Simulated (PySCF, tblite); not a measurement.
# C4H11AlSSi: geometry, infrared bands and NMR shifts

Wanted: the infrared bands and NMR shifts of C4H11AlSSi (`[SiH3]S[C@H]1C[CH2][AlH][CH2]1`), by calculation.

Programs: tblite 0.8.0 and PySCF 2.14.0, with density-fitted response routines of our own. Each step states its level of theory. These are calculated values for one molecule in the gas phase, unless marked as measured. Atoms count from 0, in the outputs and in this text.

## Step 1: Starting geometry

18 atoms, charge 0, multiplicity 1; geometry from: force field or distance geometry start.

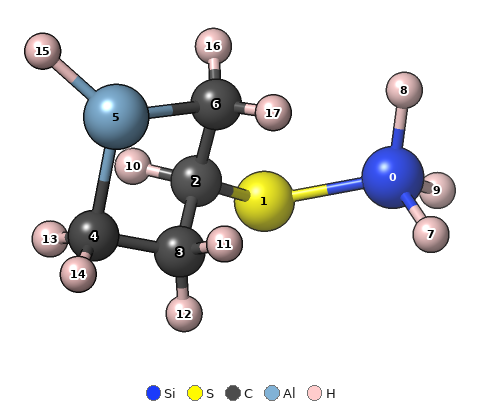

As it starts; silicon blue, sulfur yellow, carbon dark grey, aluminium light blue, hydrogen pink, atoms numbered; sticks join atoms by distance.

## Step 2: Optimising the geometry with GFN2-xTB

Job settings and geometry (Å):

```
{"job": {"kind": "relax", "xc": "GFN2-xTB", "basis": "xTB"}, "charge": 0, "multiplicity": 1}
Si     3.162800     0.127800    -0.147300
S      1.581900    -0.449600    -1.456600
C     -0.045900    -0.098500    -0.907200
C     -0.731800    -1.162100    -0.093600
C     -2.228400    -0.967300    -0.322600
Al    -2.228500     1.004900     0.091800
C     -0.230100     1.226200    -0.165300
H      3.217900    -0.649300     1.101000
H      3.104100     1.566200     0.092400
H      4.426600    -0.132800    -0.845300
H     -0.707000     0.019100    -1.818800
H     -0.553200    -0.908600     0.988700
H     -0.419100    -2.186000    -0.327100
H     -2.389600    -1.149400    -1.402400
H     -2.857900    -1.528800     0.355500
H     -3.373900     1.976800    -0.453100
H      0.000200     2.099400    -0.785100
H      0.263000     1.218100     0.818600
```

Command:

```console
> OMP_NUM_THREADS=1 python probes_run.py task.json out
```

This one command runs all jobs of the session in turn.

Standard output:

```text
step      E/eV     max force
  0    -548.99721    2.336
  1    -549.23013    1.320
  2    -549.43184    0.880
  3    -549.52158    0.793
  4    -549.58324    0.701
  5    -549.63948    0.611
  6    -549.67593    0.455
  7    -549.69069    0.237
  8    -549.69999    0.249
  9    -549.70863    0.257
 10    -549.71767    0.277
 11    -549.72639    0.234
 12    -549.73469    0.223
 13    -549.74308    0.234
 14    -549.75112    0.303
 15    -549.75764    0.239
 16    -549.76265    0.157
 17    -549.76714    0.168
 18    -549.77197    0.175
 19    -549.77753    0.212
 20    -549.78353    0.232
 21    -549.78977    0.173
 22    -549.79619    0.200
 23    -549.80277    0.225
 24    -549.80939    0.211
 25    -549.81567    0.182
 26    -549.82160    0.201
 27    -549.82773    0.193
 28    -549.83368    0.179
 29    -549.83848    0.162
 30    -549.84238    0.156
 31    -549.84638    0.181
 32    -549.85058    0.153
 33    -549.85421    0.140
 34    -549.85693    0.139
 35    -549.85933    0.116
 36    -549.86210    0.149
 37    -549.86518    0.135
 38    -549.86757    0.104
 39    -549.86907    0.108
 40    -549.87032    0.097
 41    -549.87202    0.111
 42    -549.87303    0.082
 43    -549.87408    0.071
 44    -549.87483    0.065
 45    -549.87562    0.070
 46    -549.87653    0.070
 47    -549.87762    0.091
 48    -549.87879    0.098
 49    -549.87998    0.097
 50    -549.88119    0.082
 51    -549.88236    0.088
 52    -549.88332    0.075
 53    -549.88398    0.072
 54    -549.88450    0.074
 55    -549.88519    0.073
 56    -549.88631    0.105
 57    -549.88787    0.113
 58    -549.88959    0.100
 59    -549.89116    0.111
 60    -549.89273    0.108
 61    -549.89489    0.122
 62    -549.89802    0.124
 63    -549.90112    0.112
 64    -549.90284    0.115
 65    -549.90376    0.121
 66    -549.90529    0.118
 67    -549.90656    0.073
 68    -549.90810    0.050
 69    -549.90857    0.043
 70    -549.90903    0.046
 71    -549.90947    0.051
 72    -549.91007    0.044
 73    -549.91056    0.035
 74    -549.91088    0.032
 75    -549.91111    0.034
 76    -549.91133    0.030
 77    -549.91160    0.037
 78    -549.91189    0.040
 79    -549.91213    0.028
 80    -549.91228    0.021
 81    -549.91236    0.019
 82    -549.91242    0.018
 83    -549.91248    0.019
 84    -549.91254    0.019
 85    -549.91258    0.014
 86    -549.91261    0.013
 87    -549.91264    0.010
```

The steps of the relaxation: (not every step is listed)

```csv
step,energy from step 0 (eV),largest force (eV/Å)
0,0.0000,2.3358
1,-0.2329,1.3196
2,-0.4346,0.8800
3,-0.5244,0.7932
4,-0.5860,0.7009
5,-0.6423,0.6115
6,-0.6787,0.4551
7,-0.6935,0.2365
8,-0.7028,0.2491
15,-0.7604,0.2392
22,-0.7990,0.2002
29,-0.8413,0.1622
36,-0.8649,0.1487
43,-0.8769,0.0707
50,-0.8840,0.0825
57,-0.8907,0.1133
64,-0.9056,0.1147
71,-0.9123,0.0511
78,-0.9147,0.0402
82,-0.9152,0.0185
83,-0.9153,0.0193
84,-0.9153,0.0193
85,-0.9154,0.0143
86,-0.9154,0.0127
87,-0.9154,0.0100
```

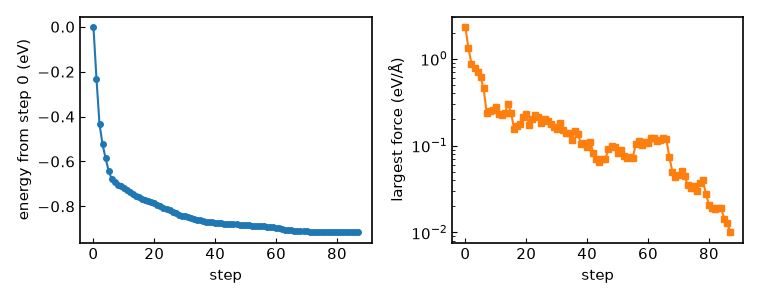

Energy and largest force along the relaxation.

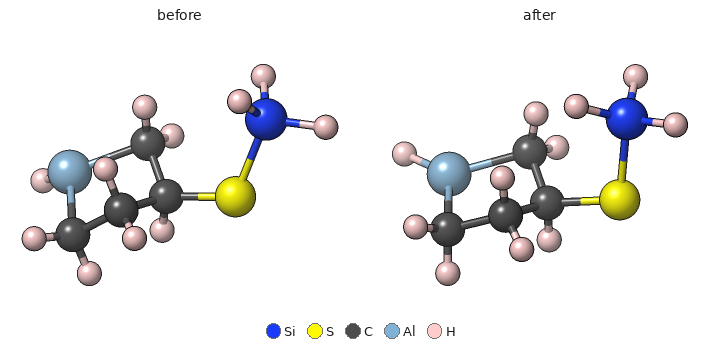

Before and after, at one scale.

Distances of close pairs at the start and the end, largest changes first:

```csv
bond,before (Å),after (Å),change (Å)
S1–C2,1.754,1.852,+0.099
Al5–H15,1.598,1.536,-0.062
C2–H10,1.132,1.096,-0.036
C3–H11,1.126,1.094,-0.032
C2–C3,1.505,1.532,+0.027
Al5–C6,2.027,2.005,-0.022
C3–C4,1.526,1.548,+0.021
C4–Al5,2.015,1.998,-0.018
```

The next job starts from the end point, and lists it.

## Step 3: Vibrational analysis with GFN2-xTB

Job settings and geometry (Å):

```
{"job": {"kind": "ir", "xc": "GFN2-xTB", "basis": "xTB"}, "charge": 0, "multiplicity": 1}
Si     2.888893     0.120152     0.072461
S      1.714686    -0.362292    -1.644042
C     -0.036488    -0.010886    -1.153884
C     -0.595868    -1.147826    -0.293144
C     -2.125474    -0.976410    -0.130080
Al    -2.150047     1.014266     0.033465
C     -0.244022     1.349833    -0.489992
H      2.227934    -0.377891     1.274882
H      3.063404     1.567802     0.162895
H      4.142488    -0.564905    -0.183164
H     -0.551084    -0.029335    -2.121541
H     -0.113700    -1.110887     0.687711
H     -0.343299    -2.106460    -0.752871
H     -2.621660    -1.359667    -1.032585
H     -2.481582    -1.610466     0.688686
H     -3.248752     2.017986     0.412672
H      0.033966     2.152514    -1.179799
H      0.431846     1.440789     0.371914
```

Standard output:

```text
mode    cm-1     km/mol
  1      61.1      2.39
  2      77.0      1.94
  3     130.2      2.43
  4     135.0      0.32
  5     173.2      0.30
  6     233.2      1.51
  7     287.5     26.50
  8     341.3     17.69
  9     372.5     22.92
 10     403.2      9.54
 11     481.2    211.62
 12     505.4     38.95
 13     519.7     26.69
 14     538.9     56.90
 15     566.4     36.90
 16     610.9     19.60
 17     632.8     66.07
 18     663.7    128.25
 19     736.7    171.96
 20     765.4    189.45
 21     781.7    479.48
 22     795.5    143.25
 23     870.3     12.01
 24     893.2      9.87
 25     993.1      6.61
 26    1018.6     12.68
 27    1037.3     30.45
 28    1106.3      8.93
 29    1143.5      0.33
 30    1151.3     10.81
 31    1214.8     14.28
 32    1241.4      2.91
 33    1288.3      3.85
 34    1319.6      2.39
 35    1449.0      0.39
 36    1452.9      4.99
 37    1485.6      0.49
 38    1846.9    610.44
 39    2273.6    320.60
 40    2290.4    156.85
 41    2370.6    222.30
 42    2875.9      9.33
 43    2879.5     19.60
 44    2899.3     17.12
 45    2925.1     18.80
 46    2938.0     19.90
 47    2946.2     36.56
 48    2962.5     42.39
```

Which atoms move in the most intense modes:

```csv
cm⁻¹,km/mol,atoms
481,211.6,H15 79 %
737,172.0,C2 42 %
765,189.4,"H9 51 %, H7 37 %"
782,479.5,"H8 36 %, H9 31 %, H7 24 %"
1847,610.4,H15 96 %
2274,320.6,"H8 68 %, H7 28 %"
2290,156.8,"H7 69 %, H8 29 %"
2371,222.3,H9 97 %
```

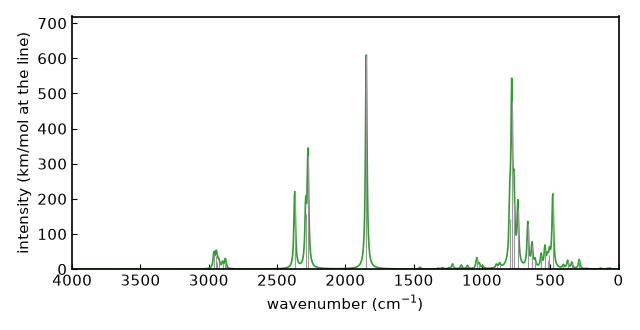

The infrared spectrum from these modes, unscaled. Lines are broadened to a width of 14 cm⁻¹ (Lorentzian).

## Step 4: Nuclear shieldings: PBE0/pcSseg-1

Same as in step 3 but for these lines:

```diff
@@ -1,2 +1,2 @@
-{"job": {"kind": "ir", "xc": "GFN2-xTB", "basis": "xTB"}, "charge": 0, "multiplicity": 1}
+{"job": {"kind": "nmr", "xc": "PBE0", "basis": "pcSseg-1"}, "charge": 0, "multiplicity": 1}
 Si     2.888893     0.120152     0.072461
```

With the program's defaults for keys left out, this is: GIAO PBE0/pcSseg-1 NMR shielding, non-relativistic, gas phase.

Standard output:

```text
coarse grid: 16040 points
cycle   1  E = -1088.4184608877  dE =  4.980e-01  |g| = 4.776e-01  |ddm| = 3.844e+00
cycle   2  E = -1088.3947559667  dE =  2.370e-02  |g| = 5.663e-01  |ddm| = 1.075e+00
cycle   3  E = -1088.4829775150  dE = -8.822e-02  |g| = 5.569e-02  |ddm| = 6.197e-01
cycle   4  E = -1088.4835838757  dE = -6.064e-04  |g| = 3.434e-02  |ddm| = 1.181e-01
cycle   5  E = -1088.4838825034  dE = -2.986e-04  |g| = 5.554e-03  |ddm| = 4.155e-02
cycle   6  E = -1088.4838887659  dE = -6.263e-06  |g| = 1.955e-03  |ddm| = 6.540e-03
final grid: 139488 points
cycle   7  E = -1088.5282966610  dE = -3.269e-05  |g| = 9.256e-03  |ddm| = 3.328e-02
cycle   8  E = -1088.5282769803  dE =  1.968e-05  |g| = 1.260e-02  |ddm| = 2.220e-02
cycle   9  E = -1088.5283184930  dE = -4.151e-05  |g| = 7.994e-04  |ddm| = 1.361e-02
cycle  10  E = -1088.5283186360  dE = -1.430e-07  |g| = 3.056e-04  |ddm| = 1.298e-03
cycle  11  E = -1088.5283186596  dE = -2.355e-08  |g| = 5.056e-05  |ddm| = 3.347e-04
cycle  12  E = -1088.5283186602  dE = -5.889e-10  |g| = 1.580e-05  |ddm| = 6.943e-05
converged SCF energy = -1088.5283186602

GIAO shielding tensors (ppm)
atom      isotropic    diamagn.    paramagn.     s11        s22        s33       span
  0 Si     420.899     879.426    -458.527    380.988    422.598    459.111     78.123
  1 S      599.713    1058.212    -458.499    414.366    482.716    902.057    487.692
  2 C      134.947     251.767    -116.820    110.206    133.239    161.394     51.188
  3 C      145.745     250.398    -104.653    119.638    151.796    165.800     46.162
  4 C      170.135     251.020     -80.885    157.553    169.131    183.721     26.169
  5 Al     248.880     794.835    -545.955    192.798    226.862    326.979    134.182
  6 C      160.571     250.998     -90.428    148.764    155.916    177.032     28.269
  7 H       27.113      30.073      -2.961     22.848     26.586     31.903      9.056
  8 H       27.098      29.185      -2.087     22.979     25.217     33.099     10.120
  9 H       27.457      28.609      -1.152     23.817     24.992     33.562      9.746
 10 H       29.244      33.756      -4.512     24.568     29.343     33.822      9.255
 11 H       30.084      33.134      -3.050     24.714     31.551     33.987      9.273
 12 H       29.134      32.293      -3.160     22.857     30.538     34.006     11.149
 13 H       31.048      30.207       0.841     25.947     28.916     38.280     12.333
 14 H       30.562      29.696       0.866     25.365     28.449     37.872     12.507
 15 H       25.811      28.208      -2.397     22.848     23.219     31.367      8.519
 16 H       30.221      31.038      -0.817     26.312     28.312     36.041      9.729
 17 H       31.124      32.307      -1.183     26.215     31.337     35.819      9.604
```

Wall time 68 s (1 thread of Arm Neoverse N1, shared host); peak memory 0.88 GiB.

Shifts follow as δ = σ(reference) − σ, with reference shieldings (ppm) from runs at the same level and on the same kind of geometry: 1H TMS 31.72, 13C TMS 186.9, 29Si TMS 349.2, 33S CS2 504, 27Al AlH4- 490.0. The references are single molecules in the gas phase. Shifts against hydride references such as AlH4− lie on their own scale. Atoms listed in one row are averaged.

```csv
atoms,environment,σ (ppm),δ (ppm)
C2,sp3 CH bonded to S,134.9,52.0
C3,sp3 CH2 in a ring,145.7,41.2
C6,sp3 CH2 bonded to Al,160.6,26.4
C4,sp3 CH2 bonded to Al,170.1,16.8
H15,"hydrogen on an aluminium bonded to 2 C, in a 5-membered ring",25.81,5.91
"H7, H8, H9",hydrogen on a silicon bonded to S,27.22,4.49
H12,hydrogen on an sp3 CH2 in a ring,29.13,2.58
H10,hydrogen on an sp3 CH bonded to S,29.24,2.47
H11,hydrogen on an sp3 CH2 in a ring,30.08,1.63
H16,hydrogen on an sp3 CH2 bonded to Al,30.22,1.50
H14,hydrogen on an sp3 CH2 bonded to Al,30.56,1.15
H13,hydrogen on an sp3 CH2 bonded to Al,31.05,0.67
H17,hydrogen on an sp3 CH2 bonded to Al,31.12,0.59
Si0,"silicon bonded to S, 3 H",420.9,-71.7
S1,"sulfur bonded to C, Si",600,-96
Al5,"aluminium bonded to 2 C, H, in a 5-membered ring",248.9,241.1
```

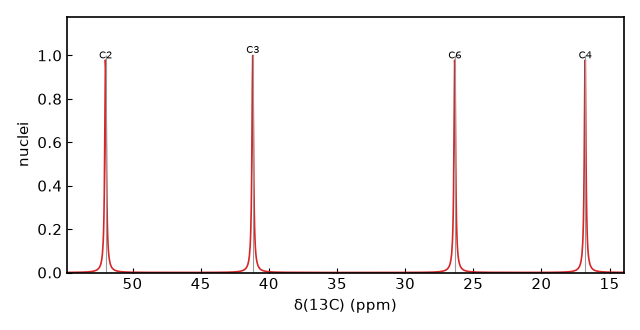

13C lines at the computed shifts, without couplings. Lines are broadened to a width of 0.14 ppm (Lorentzian).

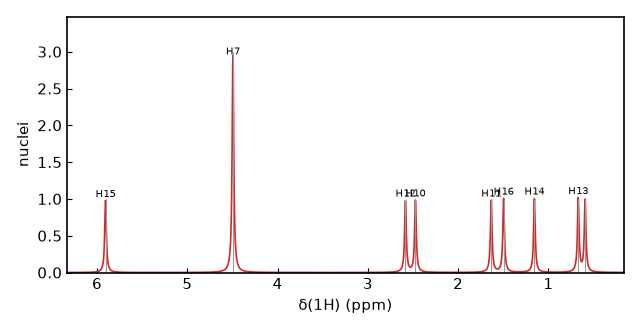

1H lines at the computed shifts, without couplings. Lines are broadened to a width of 0.02 ppm (Lorentzian).

The run also stored atomic charges by several schemes (e):

```csv
atoms,Mulliken,IAO,Hirshfeld,ESP fit
Si0,0.42,0.53,0.28,0.35
S1,-0.24,-0.22,-0.11,-0.44
C2,-0.42,-0.16,-0.03,0.30
C3,-0.16,-0.25,-0.09,0.30
C4,-0.58,-0.62,-0.22,-0.78
Al5,0.90,0.89,0.55,0.89
C6,-0.51,-0.60,-0.23,-0.78
```

Hirshfeld charges:

Si0 0.28; S1 -0.11; C2 -0.03; C3 -0.09; C4 -0.22; Al5 0.55; C6 -0.23; H7 -0.08; H8 -0.08; H9 -0.07; H10 0.04; H11 0.03; H12 0.03; H13 0.03; H14 0.03; H15 -0.17; H16 0.03; H17 0.03

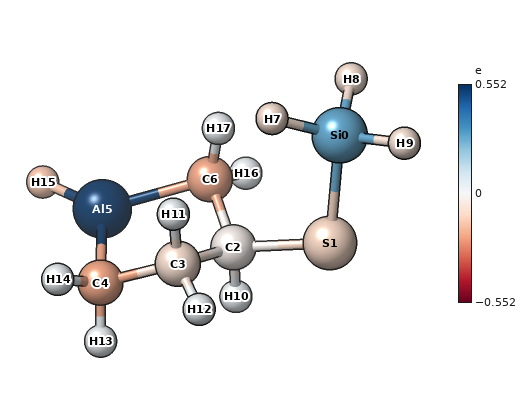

Hirshfeld charges, as colours on the atoms.

Mayer bond orders: Si0–S1 0.98, S1–C2 1.00, C2–C3 0.95, C3–C4 1.00, C4–Al5 0.86, Al5–C6 0.82, C6–C2 0.97.

Ring of atoms C2, C3, C4, Al5, C6: NICS(0) -4.1, NICS(1) -3.5, NICS(1)zz -0.9 ppm (means of both faces).

The fields below are evaluated on a grid from the run's orbitals.

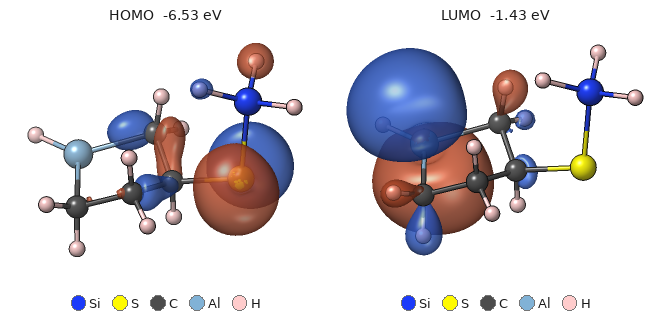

Frontier orbitals at PBE0/pcSseg-1; each surface holds 70 % of the orbital's density, blue and red mark the sign.

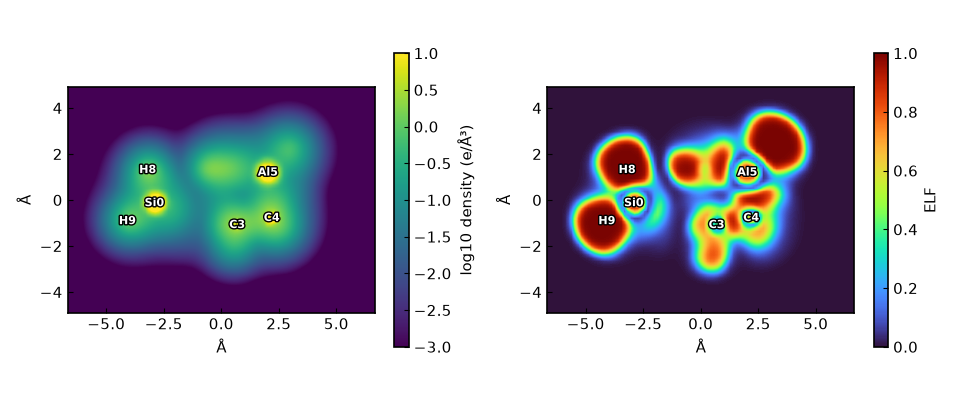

Density (left) and ELF (right) in a plane through or near 6 of the atoms.

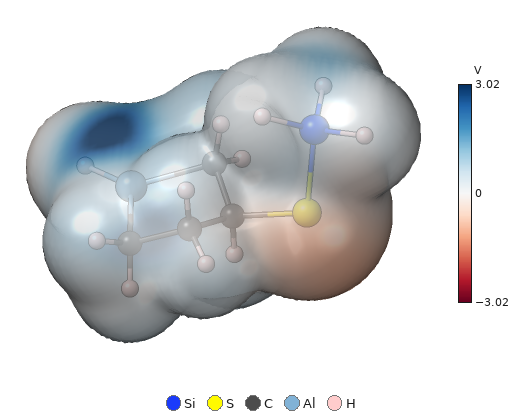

Electrostatic potential on the surface of density 0.002 e/bohr³; red is low, blue high. It runs from -1.15 V near S1 to 3.02 V near Al5.

## Step 5: Outcome

| quantity | value |
| --- | --- |
| strongest single infrared mode (GFN2-xTB) | 1847 cm⁻¹, 610 km/mol |
| zero-point energy (GFN2-xTB) | 81.0 kcal/mol |
| 13C shifts against TMS (PBE0/pcSseg-1) | 52.0, 41.2, 26.4, 16.8 ppm |
| 1H shifts against TMS (PBE0/pcSseg-1, means over atoms taken as alike) | 5.91, 4.49, 2.58, 2.47, 1.63, 1.50, 1.15, 0.67, 0.59 ppm |
| 29Si shifts against TMS (PBE0/pcSseg-1) | -71.7 ppm |
| 33S shifts against CS2 (PBE0/pcSseg-1) | -96 ppm |
| 27Al shifts against AlH4- (PBE0/pcSseg-1) | 241.1 ppm |
| surface potential, least and greatest | -1.15 V and 3.02 V |

**Reading.** Relaxing lowered the energy by 0.915 eV in 87 steps; the close pair that moved most is S1–C2, from 1.754 to 1.852 Å. No mode is imaginary among the 48: a minimum at this level. The strongest single mode, at 1847 cm⁻¹, moves mainly H15. GFN2-xTB is a fitted tight-binding method: band positions and strengths are rough. Its intensities can rank the bands wrongly. At PBE0/pcSseg-1: The largest span, 488 ppm, is at S1, where the paramagnetic term is -458 ppm. At PBE0/pcSseg-1, counted by nearest atom on the grid, the HOMO lies on S1 72 %, the LUMO on Al5 50 %; H15 19 %.
